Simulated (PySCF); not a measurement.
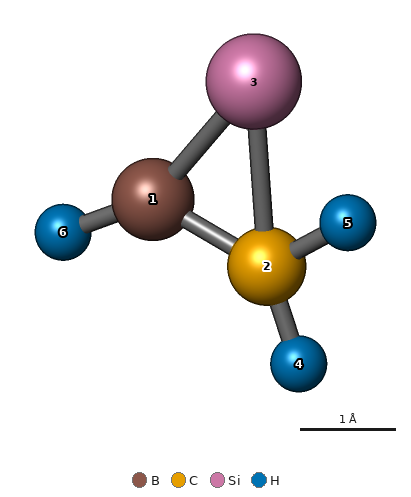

Figure 1. The structure as given in the input (ball-and-stick view, seen at a tilt; atoms are numbered from 1 in the order of the input).

**CH₃BSi: single-point calculation**

- system: CH₃BSi
- method: RKS PBE0-D4/def2-TZVPP, density fitting (PySCF 2.14.0)

The geometry comes from this level: PBE0-D4/def2-TZVP.

What the program printed
```
Total energy -9632.229890 eV, <S^2> 0.0000
```

This output came from the following input.

Input
```python
import json, numpy as np
from pyscf import gto, scf, dft, mp, cc
EV, BOHR = 27.211386245988, 0.529177210903
mol = gto.M(atom="""
B -0.000880 -0.194834 0.954754
C -0.185651 -0.145640 -0.491416
Si 1.013670 1.260432 0.305042
H -0.762626 -0.760840 -1.179397
H 0.288740 0.615579 -1.197303
H -0.424128 -0.915450 1.790931
""", basis="def2-tzvpp", charge=0, spin=0, max_memory=4335, verbose=0)
def mean_field(mol, dm=None):
    mf = dft.RKS(mol, xc="pbe0").density_fit()
    mf.conv_tol = 1e-9; mf.grids.level = 4
    mf.kernel(dm0=dm)
    if not mf.converged: mf = mf.newton().run(mf.mo_coeff, mf.mo_occ)
    assert mf.converged
    return mf
def d4(mol):
    from pyscf.dispersion.dftd4 import DFTD4Dispersion
    real = gto.M(atom=[(mol.atom_pure_symbol(i), mol.atom_coord(i)) for i in range(6)], unit='B', charge=mol.charge, spin=None, basis='def2-svp', verbose=0)
    r = DFTD4Dispersion(real, xc="pbe0", atm=True).get_dispersion(grad=True); return r["energy"], r["gradient"]
def energy_and_gradient(mol, dm=None):
    mf = mean_field(mol, dm); e, g = d4(mol)
    return mf, (mf.e_tot + e) * EV, (mf.nuc_grad_method().kernel()[:6] + g) * EV / BOHR
out = {}
mf = mean_field(mol); e = d4(mol)[0]
out.update(energy=(mf.e_tot + e) * EV, converged=True, dispersion=e * EV)
out['s2'] = mf.spin_square()[0]; out['nelec'] = mol.nelec
print(f"Total energy {out['energy']:.6f} eV, <S^2> {out['s2']:.4f}")
json.dump(out, open("out.json", "w"), default=float)
```

Launched with:
```bash
OMP_NUM_THREADS=2 python run.py
```

Summary

| quantity | value |
| --- | --- |
| outcome | converged |
| total energy | −9632.2299 eV |
| dispersion energy | −0.0864 eV |
| hardware | 2 threads of Oxide Virtual Turin-like, 27 GiB of memory available, shared host |
| wall time | 6.7 s (CPU time 12 s) |
| peak memory | 0.54 GiB |
